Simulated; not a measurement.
# H₄OSi₂···H₂S: what the fields show

Input file:

```
crystal:
  periodic: [false, false, false]
  atoms:
    - {symbol: Si, position_ang: [-0.130706, 1.035614, 0.188970]}
    - {symbol: S, position_ang: [1.318631, 0.014431, -1.649947]}
    - {symbol: O, position_ang: [-1.201355, 1.766019, -0.626130]}
    - {symbol: H, position_ang: [0.208901, -0.425021, -2.270083]}
    - {symbol: H, position_ang: [1.067365, 1.731284, 0.763212]}
    - {symbol: Si, position_ang: [-0.560476, -0.996145, 1.293530]}
    - {symbol: H, position_ang: [1.255426, 1.202944, -2.277478]}
    - {symbol: H, position_ang: [0.708432, -1.592544, 1.798950]}
    - {symbol: H, position_ang: [-1.183935, -1.953777, 0.339111]}
    - {symbol: H, position_ang: [-1.482282, -0.782807, 2.439763]}
basis:
  gaussian: {orbitals: def2-TZVPP}
hamiltonian: {xc: pbe0, dispersion: d4}
output: {orbitals: {seedname: orbitals}}
```

Launched as:

```sh
dft run in.yaml --threads 4 --pin off --events-out ev --progress --plain --max-ram 9574MiB
```

The product side of a reaction path; geometry: PBE0-D4/def2-TZVP.

Level of theory: RKS PBE0-D4/def2-TZVPP.

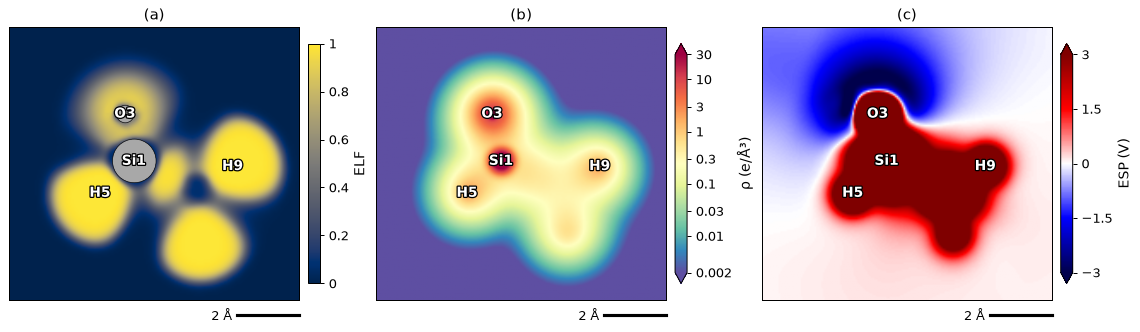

Figure 1. (a) ELF; (b) electron density; (c) electrostatic potential on the plane of atoms O3, Si1 and H5. Grey discs cover the atomic cores in the ELF map.

What does the map show?

Answer. The plane passes through Si, O and H nuclei.
Si–O (1.53 Å): ρ is about 1.5 e/Å³ halfway; the ELF peaks at about 0.80 between the atoms (a short, strongly polar bond).
Si–H (1.50 Å): the density is about 0.8 e/Å³ at the midpoint; the ELF climbs to about 1 towards the hydrogen, as it does in any bond to H.
The ELF also peaks beside O3, away from the bonds: lone-pair regions.
Outside the dense part of the complex the potential is most negative (−3.2 V) near O3.

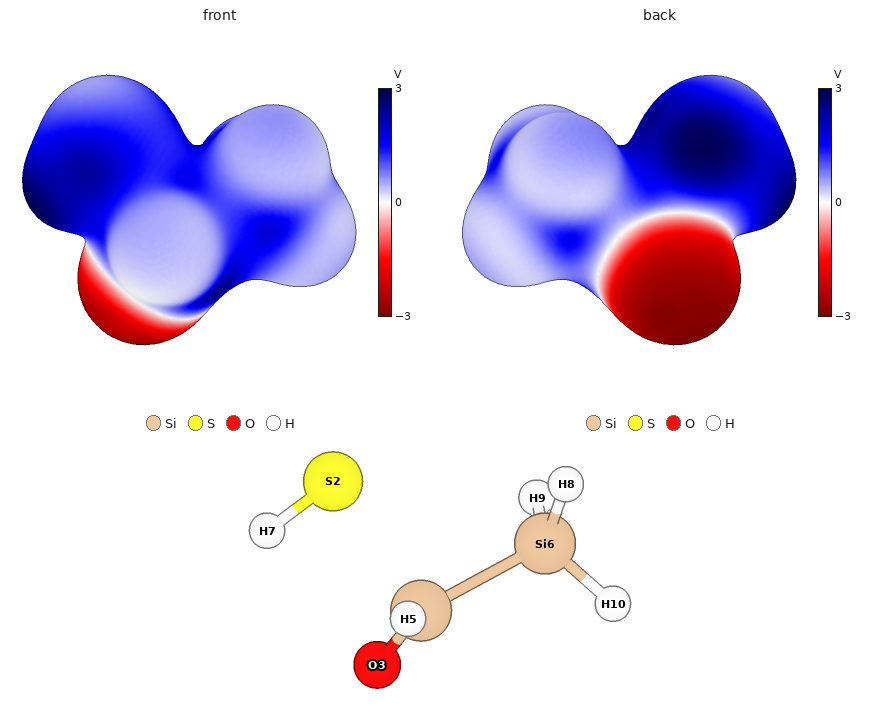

Figure 2. The molecular electrostatic potential painted on the density surface at 0.004 e/bohr³, seen from the front and from behind; the colour scale runs from red (negative) to blue (positive). The bare structure is drawn below in the same view.

Which sites attract a positive test charge, and which a negative one?

Answer. A positive charge is drawn to the negative regions and a negative charge to the positive ones. The most negative region (about −2.9 V) lies over O3, the most positive (about +2.9 V) over H4 and H7. O3 is a likely acceptor of a hydrogen bond.

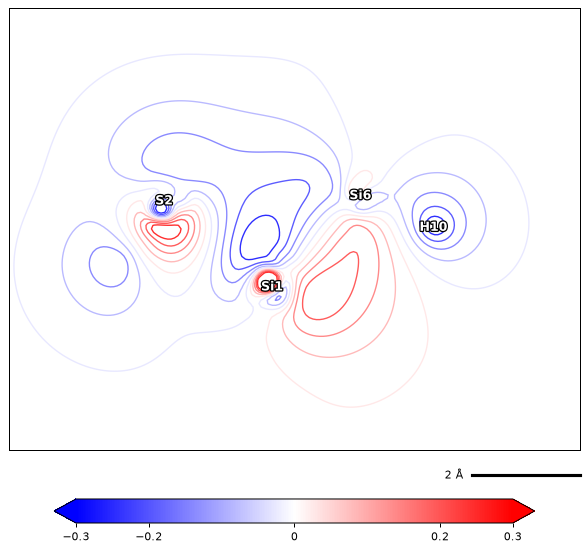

Figure 3. The LUMO on the plane of atoms Si1, Si6 and H10 (values in Å⁻³ᐟ²; the overall sign is arbitrary).

Where does this orbital lie, and at what energy?

Answer. By Hirshfeld shares it lies mainly on S2 (about 30 %), Si1 (about 25 %), Si6 (about 20 %) and H7 (about 10 %). Its energy is −0.97 eV.

Cost: a run of the PBE0-D4/def2-TZVPP calculation behind this (10 atoms in its input) took 2.9 s (wall time) on 4 threads of Arm Neoverse V1. The host was shared, so the time is rough. The program was a development build.
